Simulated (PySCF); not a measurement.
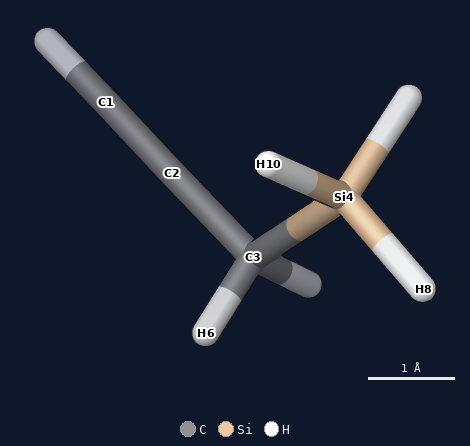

*The structure (stick view, seen at a tilt; atoms are numbered from 1 in the order of the input).*

Bond lengths as drawn: C–C 1.20 to 1.44 Å, C–H 1.05 to 1.09 Å, C–Si 1.91 Å and H–Si 1.46 to 1.47 Å.

# C3H6Si: excited-state calculation

System: C3H6Si, SMILES C#CC[SiH3].
Method: TDDFT PBE0/def2-SVPD, vertical, gas phase, core orbitals frozen in the response (PySCF 2.14.0).

The run did not end well. The geometry comes from this level: GFN2-xTB.

The input:
```
{"job": {"kind": "uv", "xc": "PBE0", "basis": "def2-SVPD", "nstates": 3, "ntriplets": 5, "tda": false, "max_iter": 3, "scf": {"max_cycle": 51}}, "charge": 0, "multiplicity": 1}
C      2.362972    -0.284026    -0.019528
C      1.280445     0.219174     0.072251
C     -0.032887     0.803054     0.177668
Si    -1.406765    -0.488930    -0.140128
H      3.318099    -0.709873    -0.096835
H     -0.148389     1.235094     1.174903
H     -0.113907     1.620947    -0.542654
H     -2.694642     0.198679    -0.010889
H     -1.254230    -1.031391    -1.490007
H     -1.301813    -1.558073     0.852692
```

The first line tells a small driver script what to run in PySCF; the rest is the geometry in Å.

Hardware: 1 CPU thread, shared host.

Launched with:
```bash
OMP_NUM_THREADS=1 python <driver script> task.json out
```

The program's output:
```
final grid: 77784 points
cycle   1  E = -406.8684772373  dE =  2.351e-01  |g| = 3.234e-01  |ddm| = 7.013e+00
cycle   2  E = -406.8731586731  dE = -4.681e-03  |g| = 2.882e-01  |ddm| = 1.708e+00
cycle   3  E = -406.8973713476  dE = -2.421e-02  |g| = 4.345e-02  |ddm| = 5.628e-01
cycle   4  E = -406.8974752286  dE = -1.039e-04  |g| = 4.100e-02  |ddm| = 9.482e-02
cycle   5  E = -406.8979054758  dE = -4.302e-04  |g| = 3.062e-03  |ddm| = 5.585e-02
cycle   6  E = -406.8979081992  dE = -2.723e-06  |g| = 4.285e-04  |ddm| = 1.786e-02
cycle   7  E = -406.8979082628  dE = -6.359e-08  |g| = 5.908e-05  |ddm| = 1.568e-03
cycle   8  E = -406.8979082639  dE = -1.142e-09  |g| = 2.044e-05  |ddm| = 2.447e-04
cycle   9  E = -406.8979082640  dE = -9.686e-11  |g| = 6.739e-06  |ddm| = 5.049e-05
converged SCF energy = -406.8979082640

Static polarisability (au): isotropic 62.189, principal 49.979 55.136 81.451

Singlet excitations
state   eV       nm        f      main configurations
  1   6.5541    189.2   0.00039   H->L+2 0.74, H->L+5 0.09
  2   6.6997    185.1   0.00026   H->L 0.97
  3   6.8207    181.8   0.04154   H->L+1 0.41, H-1->L+2 0.34, H->L+3 0.13

Triplet excitations (Tamm-Dancoff, eV): 5.3792 5.8871 5.9008 6.5026 6.6348
```

Outcome:

- outcome: not converged
- total energy: −406.897908 hartree
- HOMO: −7.49 eV
- LUMO: 0.34 eV
- dipole moment: 0.71 D
- mean polarisability: 62.19 a.u.
- lowest singlet excitation: 6.55 eV
- wall time: 16 s
- peak memory: 0.58 GiB

Diagnosis:

Some settings of this run were drawn to be unusual or wrong. The run did not converge. At least one of its steps failed, so the values that rest on that step are not results. Checks after the run noted: response equations did not converge.
